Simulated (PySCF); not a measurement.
## C2H4BrN: spin–spin coupling calculation

System: C2H4BrN, SMILES Br.CC#N.
Method: B3LYP/pcJ-1 Br:pcSseg-1 indirect spin-spin coupling, non-relativistic, gas phase (PySCF 2.14.0).

The geometry comes from this level: PBE0-D3(BJ)/def2-SVPD. Figures and captions count atoms from 1; the log counts them from 0 in places.

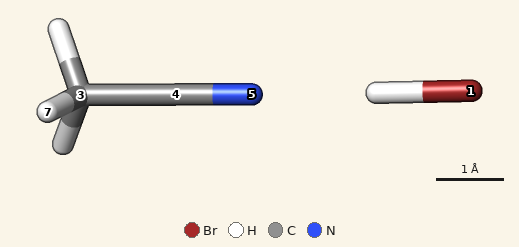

The structure as given in the input (stick view, seen on its broad side; atoms are numbered from 1 in the order of the input). Bond lengths as drawn: Br–H 1.45 Å, C–C 1.45 Å, C–H 1.10 Å and C–N 1.15 Å.

Input file
```
{"job": {"kind": "j", "xc": "B3LYP", "basis": "pcJ-1"}, "charge": 0, "multiplicity": 1, "parts": [{"atoms": "0-1", "charge": 0, "multiplicity": 1}, {"atoms": "2-7", "charge": 0, "multiplicity": 1}]}
Br     0.560544    -0.636840    -1.925355
H     -0.338761    -0.306598    -0.839985
C     -3.097128     0.699579     2.582111
C     -2.213252     0.380439     1.478120
N     -1.513400     0.124530     0.598082
H     -3.786052     1.503201     2.290164
H     -3.681213    -0.187152     2.861936
H     -2.510168     1.029393     3.449812
```

The first line tells a small driver script what to run in PySCF; the rest is the geometry in Å.

Machine: 1 CPU thread, shared host.

Launched with:
```bash
OMP_NUM_THREADS=1 python <driver script> task.json out
```

Output
```
coarse grid: 32704 points
cycle   1  E = -2707.2429763746  dE = -1.016e+00  |g| = 8.022e-01  |ddm| = 2.301e+00
cycle   2  E = -2707.1195767322  dE =  1.234e-01  |g| = 9.351e-01  |ddm| = 7.907e-01
cycle   3  E = -2707.2265026700  dE = -1.069e-01  |g| = 5.585e-01  |ddm| = 8.053e-01
cycle   4  E = -2707.2904205549  dE = -6.392e-02  |g| = 5.207e-02  |ddm| = 3.122e-01
cycle   5  E = -2707.2908450786  dE = -4.245e-04  |g| = 1.577e-02  |ddm| = 4.127e-02
cycle   6  E = -2707.2909044695  dE = -5.939e-05  |g| = 2.834e-03  |ddm| = 1.117e-02
cycle   7  E = -2707.2909058741  dE = -1.405e-06  |g| = 6.620e-04  |ddm| = 2.057e-03
final grid: 67976 points
cycle   8  E = -2707.2908817914  dE =  9.289e-08  |g| = 9.729e-04  |ddm| = 1.308e-03
cycle   9  E = -2707.2908809962  dE =  7.952e-07  |g| = 2.183e-03  |ddm| = 1.827e-03
cycle  10  E = -2707.2908819764  dE = -9.801e-07  |g| = 3.129e-04  |ddm| = 1.293e-03
cycle  11  E = -2707.2908819956  dE = -1.924e-08  |g| = 1.561e-05  |ddm| = 1.996e-04
cycle  12  E = -2707.2908819956  dE = -5.230e-11  |g| = 4.684e-06  |ddm| = 1.659e-05
converged SCF energy = -2707.2908819956

Indirect spin-spin couplings (Hz)
  i      j    bonds     total        FC       PSO       DSO        SD
  1 H    3 C   99     -2.481    -4.067     1.587    -0.012     0.011
  1 H    4 N   99     11.081    11.645     0.354    -0.552    -0.366
  1 H    5 H   99      0.703     0.139     0.416     0.131     0.017
  1 H    6 H   99      0.701     0.138     0.410     0.137     0.016
  1 H    7 H   99      0.698     0.136     0.409     0.138     0.016
  2 C    3 C    1     68.927    70.178    -1.797     0.185     0.361
  2 C    4 N    2      2.801     2.452     0.383     0.074    -0.108
  2 C    5 H    1    143.150   141.388     1.081     0.521     0.160
  2 C    6 H    1    143.110   141.348     1.081     0.521     0.160
  2 C    7 H    1    143.181   141.421     1.080     0.521     0.159
  3 C    4 N    1    -23.565   -15.902    -0.800    -0.007    -6.855
  3 C    5 H    2     -9.838    -9.938     0.103    -0.153     0.151
  3 C    6 H    2     -9.843    -9.943     0.102    -0.153     0.151
  3 C    7 H    2     -9.827    -9.929     0.103    -0.154     0.152
  4 N    5 H    3     -1.995    -1.848    -0.392     0.209     0.036
  4 N    6 H    3     -1.994    -1.848    -0.391     0.209     0.036
  4 N    7 H    3     -2.004    -1.855    -0.395     0.209     0.037
  5 H    6 H    2    -17.864   -18.126     2.963    -2.923     0.223
  5 H    7 H    2    -17.847   -18.109     2.965    -2.926     0.222
  6 H    7 H    2    -17.851   -18.113     2.964    -2.925     0.222

== part 1 alone, relaxed ==
coarse grid: 9808 points
cycle   1  E = -2574.5039357840  dE = -1.223e+00  |g| = 7.130e-01  |ddm| = 1.070e+00
cycle   2  E = -2574.5120385740  dE = -8.103e-03  |g| = 3.404e-01  |ddm| = 2.994e-01
cycle   3  E = -2574.5188330187  dE = -6.794e-03  |g| = 6.311e-02  |ddm| = 1.579e-01
cycle   4  E = -2574.5193065230  dE = -4.735e-04  |g| = 8.350e-03  |ddm| = 4.556e-02
cycle   5  E = -2574.5193272140  dE = -2.069e-05  |g| = 1.054e-03  |ddm| = 8.777e-03
cycle   6  E = -2574.5193274645  dE = -2.505e-07  |g| = 2.693e-04  |ddm| = 1.430e-03
final grid: 18448 points
cycle   7  E = -2574.5193134141  dE = -6.153e-10  |g| = 3.238e-04  |ddm| = 6.720e-04
cycle   8  E = -2574.5193134125  dE =  1.513e-09  |g| = 3.686e-04  |ddm| = 6.291e-04
cycle   9  E = -2574.5193134299  dE = -1.739e-08  |g| = 1.158e-05  |ddm| = 2.950e-04
cycle  10  E = -2574.5193134300  dE = -3.774e-11  |g| = 9.316e-07  |ddm| = 1.771e-05
converged SCF energy = -2574.5193134300

Indirect spin-spin couplings (Hz)
  i      j    bonds     total        FC       PSO       DSO        SD

== part 2 alone, relaxed ==
coarse grid: 5096 points
cycle   1  E = -132.6942376768  dE =  2.038e-01  |g| = 4.312e-01  |ddm| = 2.003e+00
cycle   2  E = -132.5179949145  dE =  1.762e-01  |g| = 9.957e-01  |ddm| = 1.105e+00
cycle   3  E = -132.7380646515  dE = -2.201e-01  |g| = 9.764e-02  |ddm| = 7.448e-01
cycle   4  E = -132.7401646966  dE = -2.100e-03  |g| = 3.190e-02  |ddm| = 8.202e-02
cycle   5  E = -132.7403968565  dE = -2.322e-04  |g| = 5.388e-03  |ddm| = 2.326e-02
cycle   6  E = -132.7404035027  dE = -6.646e-06  |g| = 9.850e-04  |ddm| = 4.622e-03
final grid: 49528 points
cycle   7  E = -132.7639437398  dE = -4.063e-05  |g| = 3.982e-03  |ddm| = 8.518e-03
cycle   8  E = -132.7639430080  dE =  7.318e-07  |g| = 4.262e-03  |ddm| = 5.004e-03
cycle   9  E = -132.7639472481  dE = -4.240e-06  |g| = 2.613e-04  |ddm| = 2.544e-03
cycle  10  E = -132.7639472282  dE =  1.988e-08  |g| = 4.117e-04  |ddm| = 4.469e-04
cycle  11  E = -132.7639472629  dE = -3.471e-08  |g| = 5.886e-05  |ddm| = 2.661e-04
cycle  12  E = -132.7639472637  dE = -7.951e-10  |g| = 8.350e-06  |ddm| = 4.332e-05
converged SCF energy = -132.7639472637

Indirect spin-spin couplings (Hz)
  i      j    bonds     total        FC       PSO       DSO        SD
  0 C    1 C    1     68.858    69.923    -1.654     0.177     0.412
  0 C    2 N    2      3.406     3.030     0.400     0.080    -0.103
  0 C    3 H    1    141.830   140.048     1.115     0.508     0.159
  0 C    4 H    1    141.830   140.047     1.115     0.508     0.159
  0 C    5 H    1    141.828   140.045     1.115     0.508     0.159
  1 C    2 N    1    -19.585   -12.506    -0.331     0.006    -6.754
  1 C    3 H    2     -9.752    -9.857     0.138    -0.182     0.148
  1 C    4 H    2     -9.753    -9.857     0.138    -0.182     0.148
  1 C    5 H    2     -9.752    -9.857     0.138    -0.182     0.148
  2 N    3 H    3     -1.675    -1.539    -0.402     0.229     0.036
  2 N    4 H    3     -1.675    -1.539    -0.402     0.229     0.036
  2 N    5 H    3     -1.675    -1.539    -0.402     0.229     0.036
  3 H    4 H    2    -17.605   -17.846     2.960    -2.947     0.228
  3 H    5 H    2    -17.605   -17.846     2.959    -2.947     0.228
  4 H    5 H    2    -17.605   -17.846     2.959    -2.947     0.228
```

Results in brief

- outcome: converged
- total energy: −2707.290882 hartree
- HOMO: −7.25 eV
- LUMO: −0.04 eV
- dipole moment: 6.77 D
- wall time: 33 s
- peak memory: 0.83 GiB

Notes

Spin–orbit coupling is left out, which matters for the heavy atoms.

Hardware: one thread of Arm Neoverse V1. The machine was shared with other jobs.
